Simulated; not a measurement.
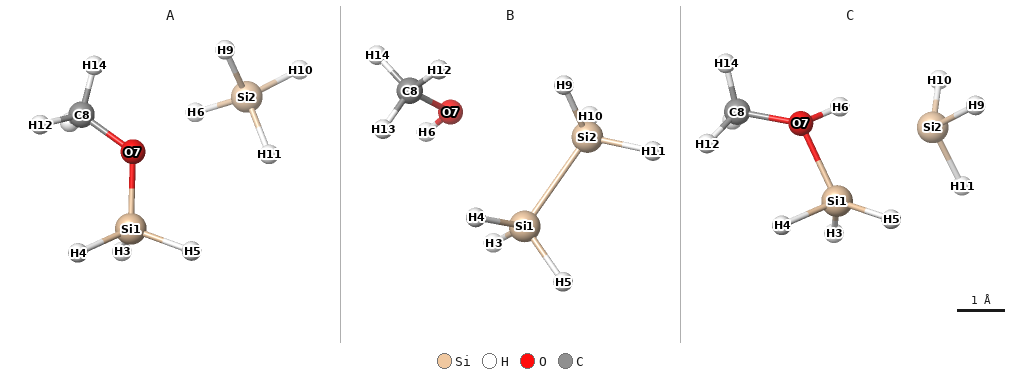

Three geometries of CH10OSi2: a saddle point and the two minima that it joins, in shuffled order. The picture is a ball-and-stick view, seen at a tilt. Sticks join atoms that are closer than about 1.2 times the sum of their covalent radii (a little more with hydrogen).

Stationary points at PBE0-D4/def2-TZVP, single-point energies with CCSD(T)/CBS, BLYP-D4, wB97X-V, PBE-D4, RPA@PBE, B2PLYP (def2-TZVPP where no basis is named). The energies are electronic, without zero-point or thermal terms, and both ends are the minima reached downhill from the saddle, with any fragments still in contact. CCSD(T)/CBS stands for a frozen-core estimate: MP2 correlation extrapolated from def2-TZVPP and def2-QZVPP, CCSD(T) minus MP2 from the smaller set.

Identify the saddle point and describe the reaction.

Frame C is the saddle point. Counted by bonded pieces, B holds CH₄O + Si₂H₆ and A holds CH₆OSi + SiH₄. From B over the saddle to A, bonds form: Si1–O7 (3.04 → 1.83 → 1.65 Å), Si2–H6 (3.70 → 2.09 → 1.48 Å). Bonds break: Si1–Si2 (2.34 → 2.79 → 4.06 Å), H6–O7 (0.96 → 1.06 → 2.99 Å). The saddle has one imaginary mode, 535i cm⁻¹. With CCSD(T)/CBS the barrier is 168.3 kJ/mol from B and 249.5 kJ/mol from A, and A lies 81.2 kJ/mol below B.

```tsv
level	barrier from B (kJ/mol)	barrier from A (kJ/mol)	A less B (kJ/mol)
CCSD(T)/CBS	168.3	249.5	−81.2
BLYP-D4	149.4	228.7	−79.3
wB97X-V	172.7	251.3	−78.6
PBE-D4	137.8	195.9	−58.1
RPA@PBE	170.1	255.4	−85.3
B2PLYP	166.8	253.5	−86.6
```

Against CCSD(T)/CBS, B2PLYP comes closest on the barrier from B (−1.4 kJ/mol) and PBE-D4 misses most (−30.5 kJ/mol).

Limits of the set-up: the start holds two separate molecules, 2.7 Å apart at their closest, whose relative position is a soft coordinate.

Time and hardware: 18 of the runs behind this (inputs of 14 atoms) took 1.3 s to 1.7 min of wall time each (median 3.5 s), on 8 threads of Arm Neoverse V1. Of these: PBE-D4/def2-TZVPP (3 runs), 1.3 to 1.6 s each; BLYP-D4/def2-TZVPP (3 runs), 1.4 to 3.7 s each; wB97X-V/def2-TZVPP (3 runs), 4.5 to 4.8 s each; PBE0-D4/def2-TZVP vibrational analysis (3 runs), 95 s to 1.7 min each. The times give a sense of scale, and aren't a controlled comparison. The hosts were shared with other jobs. The program was a development build.
